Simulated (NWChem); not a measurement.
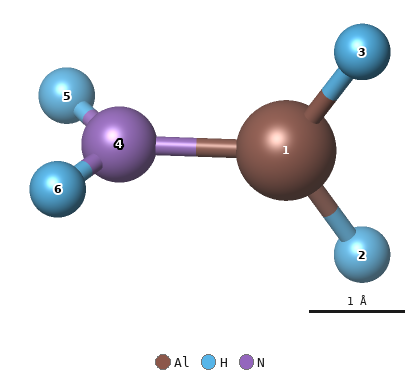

Fig. 1: The structure (ball-and-stick view, seen at a tilt; atoms are numbered from 1 in the order of the input). Sticks mark near contacts.

## Single-point calculation, with input and output: AlNH₄ (charge −1)

- system: AlNH₄ (AlH2(NH2)), charge −1, multiplicity 2
- method: QCISD/6-311+G*, UHF (NWChem 7.3.0)

The geometry is that of the parent species in another charge or spin state. The geometry comes from this level: GFN2-xTB.

Input
```python
from ase.io import read
from ase.calculators.nwchem import NWChem

atoms = read('input.xyz')

calc = NWChem(
    label='input',
    theory='tce',
    memory='2200 mb',
    basis='6-311+G*',
    basispar='spherical bse',
    charge=-1,
    scf={'nopen': '1', 'uhf': None, 'maxiter': '80'},
    tce={'scf': None, 'qcisd': None, 'freeze': 'core 6', 'maxiter': '100'},
    task='energy',
)
atoms.calc = calc

e = atoms.get_potential_energy()
print(f"E = {e:.6f} eV")
```

File input.xyz
```
6
AlH4N qcisd
Al     0.411220     0.709780     0.004090
H      1.951140     0.754090     0.040220
H     -0.317540     2.068550    -0.020570
N     -0.477760    -0.827010    -0.006690
H     -0.803830    -1.337930    -0.819770
H     -0.763230    -1.367490     0.802720
```

File input.nwi
```
title "input"

permanent_dir input

scratch_dir input

start input

geometry units angstrom nocenter noautosym noautoz
  Al 4.1121999999999997e-01 7.0977999999999997e-01 4.0899999999999999e-03
  H  1.9511400000000001e+00 7.5409000000000004e-01 4.0219999999999999e-02
  H  -3.1753999999999999e-01 2.0685500000000001e+00 -2.0570000000000001e-02
  N  -4.7776000000000002e-01 -8.2701000000000002e-01 -6.6899999999999998e-03
  H  -8.0383000000000004e-01 -1.3379300000000001e+00 -8.1977000000000000e-01
  H  -7.6322999999999996e-01 -1.3674900000000001e+00 8.0271999999999999e-01
end

charge -1

memory 2200 mb

basis spherical bse noprint
   * library 6-311+G*
end

scf
  nopen 1
  uhf
  maxiter 80
end
tce
  scf
  qcisd
  freeze core 6
  maxiter 100
end

task tce energy
```

Run on 1 thread of Intel Xeon (Sapphire Rapids), 16 GiB of memory available, shared host.

Command:
```bash
export ASE_NWCHEM_COMMAND="nwchem PREFIX.nwi > PREFIX.nwo"
python run.py
```

What the program printed
```
E = -8134.895632 eV
```

Results in brief

```csv
quantity,value
outcome,converged
total energy,−298.951903 hartree
SCF energy,−298.686456 hartree
correlation energy,−0.265447 hartree
basis functions,64
⟨S²⟩,0.757
wall time,17 s
peak memory,0.52 GiB
```
